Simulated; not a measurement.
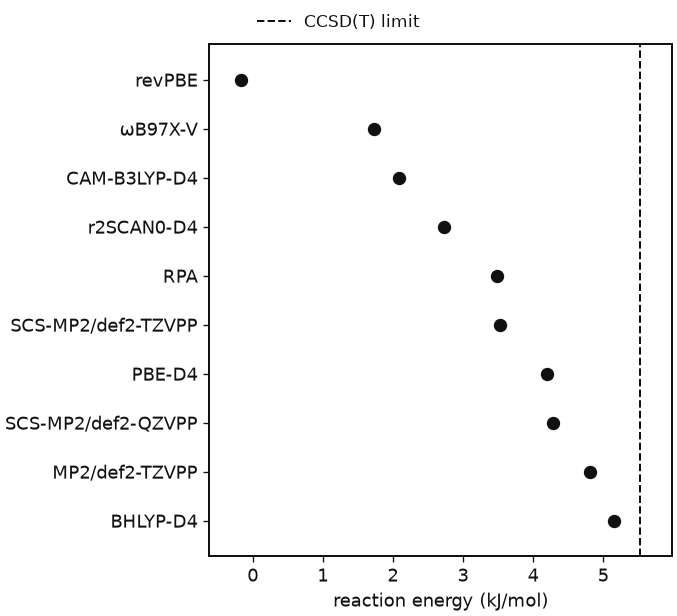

Electronic reaction energy of CH₃AlClFSe (C[Se][Al]([F])[Cl]) + H₂S (S) → AlHSClF ([F][Al]([SH])[Cl]) + CH₄Se (C[SeH]) (SMILES in brackets) at several levels (functionals in def2-TZVPP unless a basis is named), isolated molecules at PBE0-D4 triple-zeta geometries, minima by their frequencies, no zero-point or thermal terms. The line is frozen-core CCSD(T) at the basis limit (MP2 extrapolated from triple and quadruple zeta, plus CCSD(T) less MP2 in a smaller set). RPA holds a correlation term that converges slowly with the basis, so part of the distance to the limit is basis error. No dispersion term is added to revPBE. The distance of SCS-MP2/def2-TZVPP, SCS-MP2/def2-QZVPP and MP2/def2-TZVPP to the limit includes basis error.

Question: What do zero-point energy and temperature add?

Answer: Zero-point change 1.6 kJ/mol; at 298.15 K and 1 bar the CCSD(T) limit plus thermal terms gives an enthalpy of reaction of 3.9 and a free energy of 3.7 kJ/mol (harmonic PBE0-D4 modes, ideal gas).

Question: Which level comes closest to the line (CCSD(T) limit), and which misses most?

Answer: Closest BHLYP-D4 (5.2 kJ/mol), against 5.5 kJ/mol; farthest revPBE (−0.2 kJ/mol).

Caveats: no scalar relativity up to krypton; outer-core shells are correlated without core-valence functions, which makes the correlated values less sure; one conformer of each flexible molecule.
